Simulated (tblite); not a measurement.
**C₄H₈O₃Si: geometry relaxation**

The run: geometry relaxation of C₄H₈O₃Si, SMILES COC(=O)[SiH2]CC=O. Method and program: GFN2-xTB geometry optimisation, gas phase (tblite 0.8.0).

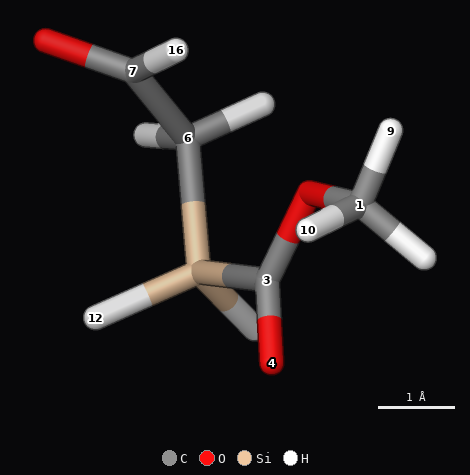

Figure 1. The input geometry (stick view, seen at a tilt; atoms are numbered from 1 in the order of the input). Bond lengths as drawn: C–C 1.51 Å, C–H 1.09 to 1.10 Å, C–O 1.23 to 1.41 Å, C–Si 1.85 to 1.89 Å and H–Si 1.49 Å.

**Input file**
```
{"job": {"xc": "GFN2-xTB", "basis": "xTB", "kind": "relax"}, "charge": 0, "multiplicity": 1}
C     -2.267100     0.995100    -1.148900
O     -1.188600     0.503000    -0.380000
C     -0.707600    -0.717100    -0.784300
O     -1.154800    -1.346000    -1.742100
Si     0.726500    -1.460300     0.193200
C      1.372800    -0.252100     1.436500
C      1.842000     1.044200     0.829200
O      3.032700     1.339200     0.715200
H     -2.566800     1.961900    -0.731400
H     -1.972200     1.145100    -2.183400
H     -3.133800     0.315800    -1.089700
H      1.836400    -1.873600    -0.713700
H      0.292000    -2.682800     0.928700
H      2.223000    -0.695600     1.980700
H      0.607000     0.000100     2.183600
H      1.050900     1.731900     0.495000
```

The first line tells a small driver script what to run in tblite; the rest is the geometry in Å.

Machine: 1 CPU thread, shared host.

Launch command:
```bash
OMP_NUM_THREADS=1 python <driver script> task.json out
```

**Log**
```
step      E/eV     max force
  0    -721.89766    2.330
  1    -721.98455    2.967
  2    -722.06392    0.421
  3    -722.07307    0.391
  4    -722.08886    0.345
  5    -722.09533    0.275
  6    -722.10321    0.229
  7    -722.10794    0.171
  8    -722.11173    0.134
  9    -722.11481    0.125
 10    -722.11702    0.118
 11    -722.11858    0.106
 12    -722.11957    0.067
 13    -722.12026    0.070
 14    -722.12095    0.079
 15    -722.12173    0.077
 16    -722.12239    0.063
 17    -722.12281    0.045
 18    -722.12311    0.044
 19    -722.12347    0.047
 20    -722.12400    0.065
 21    -722.12468    0.067
 22    -722.12540    0.061
 23    -722.12612    0.055
 24    -722.12690    0.076
 25    -722.12775    0.086
 26    -722.12866    0.078
 27    -722.12965    0.076
 28    -722.13075    0.103
 29    -722.13186    0.110
 30    -722.13264    0.072
 31    -722.13299    0.041
 32    -722.13316    0.027
 33    -722.13316    0.027
 34    -722.13324    0.026
 35    -722.13353    0.051
 36    -722.13363    0.063
 37    -722.13381    0.058
 38    -722.13407    0.028
 39    -722.13415    0.026
 40    -722.13425    0.020
 41    -722.13431    0.028
 42    -722.13438    0.025
 43    -722.13446    0.024
 44    -722.13454    0.022
 45    -722.13458    0.018
 46    -722.13462    0.011
 47    -722.13465    0.013
 48    -722.13468    0.013
 49    -722.13470    0.015
 50    -722.13473    0.012
 51    -722.13475    0.011
 52    -722.13477    0.011
 53    -722.13479    0.012
 54    -722.13482    0.015
 55    -722.13485    0.016
 56    -722.13488    0.016
 57    -722.13491    0.013
 58    -722.13494    0.014
 59    -722.13496    0.011
 60    -722.13498    0.011
 61    -722.13499    0.009
 62    -722.13500    0.009
 63    -722.13502    0.009
 64    -722.13503    0.011
 65    -722.13504    0.010
 66    -722.13505    0.008
 67    -722.13506    0.007
 68    -722.13507    0.007
 69    -722.13507    0.007
 70    -722.13508    0.006
 71    -722.13509    0.006
 72    -722.13509    0.008
 73    -722.13510    0.009
 74    -722.13511    0.007
 75    -722.13511    0.005
 76    -722.13512    0.008
 77    -722.13512    0.010
 78    -722.13513    0.007
 79    -722.13513    0.006
 80    -722.13514    0.006
 81    -722.13514    0.006
 82    -722.13515    0.007
 83    -722.13515    0.005
 84    -722.13516    0.004
 85    -722.13516    0.004
 86    -722.13516    0.004
```

**Trajectory as extended XYZ (Å, eV, eV/Å), 7 of the 12 frames kept, from step=0 to step=86**
```
16
Properties=species:S:1:pos:R:3:forces:R:3 step=0 energy=-721.89766
C    -2.2671    0.9951   -1.1489   -0.6240   0.3510   0.2360
O    -1.1886    0.5030   -0.3800    0.4230  -1.3480  -0.5260
C    -0.7076   -0.7171   -0.7843   -1.0550  -0.0620  -1.2240
O    -1.1548   -1.3460   -1.7421    0.3430   1.2210   1.3330
Si    0.7265   -1.4603    0.1932    0.4490  -1.3730  -0.3820
C     1.3728   -0.2521    1.4365    0.6770   1.4320   1.1810
C     1.8420    1.0442    0.8292    2.2340  -0.0290   0.1300
O     3.0327    1.3392    0.7152   -2.2830  -0.4560   0.0920
H    -2.5668    1.9619   -0.7314    0.1860  -0.1440   0.0800
H    -1.9722    1.1451   -2.1834    0.0280  -0.1710  -0.1820
H    -3.1338    0.3158   -1.0897    0.3450   0.0760  -0.1430
H     1.8364   -1.8736   -0.7137   -0.4540   0.1880   0.1240
H     0.2920   -2.6828    0.9287   -0.0530   0.3490  -0.2470
H     2.2230   -0.6956    1.9807   -0.2760   0.1150  -0.2430
H     0.6070    0.0001    2.1836    0.0620  -0.0870  -0.2250
H     1.0509    1.7319    0.4950   -0.0010  -0.0630  -0.0050
16
Properties=species:S:1:pos:R:3:forces:R:3 step=15 energy=-722.12173
C    -2.2584    0.9879   -1.1373    0.0430  -0.0250  -0.0020
O    -1.1667    0.4288   -0.4059   -0.0150   0.0100  -0.0240
C    -0.7164   -0.7557   -0.8326    0.0030  -0.0100   0.0080
O    -1.1970   -1.3409   -1.7717    0.0340   0.0000   0.0230
Si    0.7529   -1.4593    0.1934   -0.0370  -0.0340  -0.0590
C     1.3960   -0.2079    1.4937   -0.0120   0.0360   0.0010
C     1.8671    1.0429    0.8500    0.0080   0.0320  -0.0190
O     3.0156    1.3409    0.6632   -0.0180  -0.0210  -0.0240
H    -2.4943    1.9406   -0.6698    0.0200  -0.0280   0.0010
H    -1.9676    1.1282   -2.1821   -0.0410   0.0030   0.0600
H    -3.1158    0.3114   -1.0971    0.0310   0.0440  -0.0100
H     1.7885   -1.8361   -0.7667    0.0210   0.0110   0.0090
H     0.2383   -2.6334    0.9042    0.0050  -0.0070   0.0140
H     2.2151   -0.6702    2.0418    0.0190  -0.0190  -0.0040
H     0.5912    0.0254    2.1873   -0.0700   0.0090   0.0120
H     1.0440    1.7064    0.5182    0.0100   0.0010   0.0130
16
Properties=species:S:1:pos:R:3:forces:R:3 step=31 energy=-722.13299
C    -2.2159    0.9925   -1.0979    0.0090  -0.0010   0.0060
O    -1.1168    0.3911   -0.4187    0.0020   0.0010   0.0300
C    -0.6954   -0.7975   -0.8645    0.0080   0.0070   0.0100
O    -1.1919   -1.3676   -1.8031    0.0070   0.0080   0.0200
Si    0.7691   -1.4818    0.1812    0.0140   0.0250   0.0120
C     1.3220   -0.1837    1.4836    0.0050   0.0240   0.0040
C     1.8255    1.0424    0.8175   -0.0150  -0.0100  -0.0370
O     2.9712    1.2476    0.5188    0.0000  -0.0090   0.0070
H    -2.4139    1.9322   -0.5892    0.0010   0.0060   0.0020
H    -1.9615    1.1679   -2.1444    0.0050  -0.0110  -0.0070
H    -3.0883    0.3384   -1.0507    0.0040  -0.0080  -0.0100
H     1.8608   -1.8164   -0.7293   -0.0030  -0.0140  -0.0140
H     0.2836   -2.6573    0.9108   -0.0040  -0.0120  -0.0260
H     2.1248   -0.6309    2.0685   -0.0180  -0.0150   0.0010
H     0.4832    0.0536    2.1352    0.0030   0.0180  -0.0070
H     1.0359    1.7783    0.5707   -0.0180  -0.0090   0.0100
16
Properties=species:S:1:pos:R:3:forces:R:3 step=46 energy=-722.13462
C    -2.2103    0.9919   -1.0927    0.0000   0.0010  -0.0010
O    -1.1162    0.3957   -0.4009   -0.0080  -0.0030  -0.0040
C    -0.6908   -0.7900   -0.8513    0.0020  -0.0010   0.0090
O    -1.1871   -1.3570   -1.7920    0.0040   0.0070   0.0030
Si    0.7751   -1.4826    0.1830   -0.0030  -0.0030  -0.0050
C     1.3180   -0.1812    1.4858   -0.0030  -0.0020  -0.0050
C     1.8208    1.0396    0.8089   -0.0070  -0.0020   0.0060
O     2.9654    1.2436    0.5054   -0.0070  -0.0080  -0.0020
H    -2.4172    1.9346   -0.5930    0.0100  -0.0010   0.0040
H    -1.9448    1.1593   -2.1383   -0.0050  -0.0020   0.0060
H    -3.0811    0.3348   -1.0514    0.0070   0.0020  -0.0060
H     1.8586   -1.8197   -0.7378   -0.0020   0.0080   0.0070
H     0.2847   -2.6703    0.8895    0.0090   0.0050   0.0020
H     2.1143   -0.6272    2.0798    0.0010   0.0060  -0.0040
H     0.4749    0.0637    2.1290   -0.0020   0.0000  -0.0050
H     1.0281    1.7736    0.5647    0.0040  -0.0090  -0.0050
16
Properties=species:S:1:pos:R:3:forces:R:3 step=54 energy=-722.13482
C    -2.2086    0.9925   -1.0911   -0.0010   0.0030  -0.0010
O    -1.1173    0.3959   -0.3955   -0.0070  -0.0100  -0.0080
C    -0.6913   -0.7889   -0.8471    0.0090  -0.0060  -0.0030
O    -1.1852   -1.3522   -1.7914   -0.0020  -0.0010   0.0000
Si    0.7753   -1.4839    0.1839    0.0050  -0.0050   0.0000
C     1.3149   -0.1817    1.4862    0.0000   0.0030  -0.0050
C     1.8176    1.0365    0.8053   -0.0050   0.0060   0.0080
O     2.9626    1.2382    0.5016   -0.0040  -0.0040  -0.0040
H    -2.4143    1.9355   -0.5917   -0.0040   0.0020   0.0010
H    -1.9408    1.1589   -2.1363    0.0040   0.0020   0.0070
H    -3.0797    0.3355   -1.0534    0.0040   0.0080   0.0040
H     1.8600   -1.8133   -0.7379   -0.0030   0.0030   0.0030
H     0.2907   -2.6738    0.8902    0.0050   0.0020  -0.0010
H     2.1131   -0.6230    2.0811   -0.0110  -0.0040   0.0040
H     0.4695    0.0627    2.1265    0.0100   0.0040   0.0010
H     1.0258    1.7700    0.5581    0.0000  -0.0030  -0.0060
16
Properties=species:S:1:pos:R:3:forces:R:3 step=70 energy=-722.13508
C    -2.2041    0.9945   -1.0860   -0.0010   0.0020   0.0010
O    -1.1194    0.3876   -0.3894    0.0010  -0.0010  -0.0030
C    -0.6917   -0.7946   -0.8468    0.0020  -0.0030   0.0030
O    -1.1823   -1.3530   -1.7954    0.0010   0.0000   0.0010
Si    0.7767   -1.4857    0.1852    0.0030  -0.0030   0.0010
C     1.3084   -0.1797    1.4877   -0.0030  -0.0010  -0.0030
C     1.8121    1.0334    0.7990   -0.0030  -0.0020  -0.0050
O     2.9567    1.2314    0.4915   -0.0010   0.0020   0.0030
H    -2.4055    1.9364   -0.5830   -0.0010   0.0040   0.0030
H    -1.9309    1.1646   -2.1290    0.0020  -0.0010   0.0010
H    -3.0804    0.3444   -1.0543    0.0010  -0.0010   0.0000
H     1.8643   -1.8033   -0.7372    0.0000  -0.0010   0.0010
H     0.3038   -2.6811    0.8896   -0.0010   0.0020  -0.0010
H     2.1034   -0.6187    2.0884   -0.0030   0.0000  -0.0020
H     0.4616    0.0692    2.1240   -0.0010  -0.0010  -0.0010
H     1.0198    1.7637    0.5442    0.0040   0.0040   0.0010
16
Properties=species:S:1:pos:R:3:forces:R:3 step=86 energy=-722.13516
C    -2.1997    0.9949   -1.0812    0.0000   0.0010   0.0010
O    -1.1158    0.3835   -0.3876    0.0030   0.0000   0.0020
C    -0.6908   -0.7986   -0.8478    0.0010   0.0000   0.0000
O    -1.1838   -1.3548   -1.7964    0.0010  -0.0010   0.0000
Si    0.7782   -1.4889    0.1838   -0.0020  -0.0010  -0.0030
C     1.3026   -0.1776    1.4833    0.0000   0.0010   0.0010
C     1.8087    1.0349    0.7952    0.0020   0.0010  -0.0010
O     2.9543    1.2314    0.4904    0.0000   0.0000   0.0000
H    -2.3996    1.9351   -0.5740   -0.0010   0.0020   0.0020
H    -1.9259    1.1688   -2.1233   -0.0010   0.0010  -0.0030
H    -3.0768    0.3459   -1.0519   -0.0020  -0.0020   0.0000
H     1.8684   -1.8070   -0.7351    0.0000   0.0000  -0.0020
H     0.3056   -2.6834    0.8895   -0.0010  -0.0010   0.0020
H     2.0955   -0.6142    2.0885    0.0000   0.0000   0.0020
H     0.4526    0.0714    2.1152   -0.0010   0.0000   0.0010
H     1.0189    1.7676    0.5399   -0.0010  -0.0010   0.0000
```

**Summary**

```json
{"quantity": "outcome", "value": "converged"}
{"quantity": "total energy", "value": "−722.1352 eV"}
{"quantity": "wall time", "value": "0.54 s"}
{"quantity": "peak memory", "value": "0.18 GiB"}
```

Hardware used: one thread of Arm Neoverse V1. The machine was shared with other jobs.
